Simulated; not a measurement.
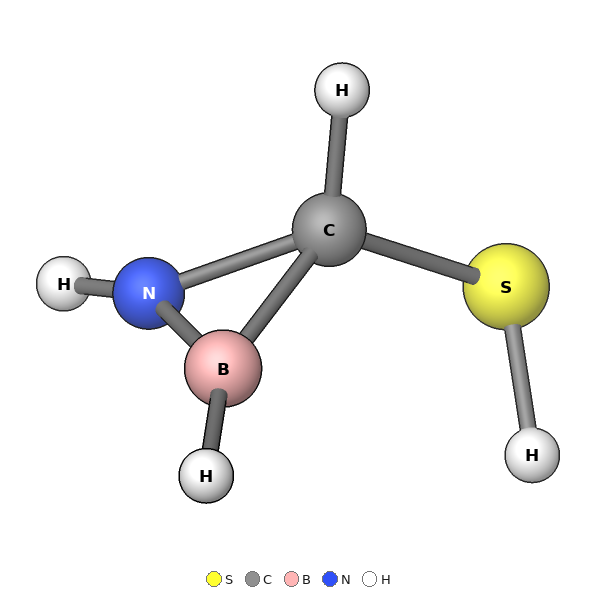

Simulated data, not a measurement (program: the program).

The picture shows a molecular structure as a ball-and-stick model. Every bond is drawn as one stick, whatever its order.

### Count the atoms of each element.

CH4BNS, 8 atoms: 1 carbon, 4 hydrogen, 1 boron, 1 nitrogen and 1 sulfur.

### How many bonds of each kind are drawn?

1 C–S, 1 C–B, 1 S–H, 1 C–H, 1 N–H, 1 B–N, 1 B–H, 1 C–N. Sticks follow a distance rule.

### What is the point group of this geometry?

C1.

### How many atoms are distinct by symmetry?

8: 1 S, 1 C, 1 B, 1 N, 1 H, 1 H, 1 H, 1 H.

Cost: the PBE0-D4/def2-TZVP run behind this (8 atoms in its input) took 27 s of wall time on 2 threads of Arm Neoverse V2. The host was shared with other jobs. The program was a development build.
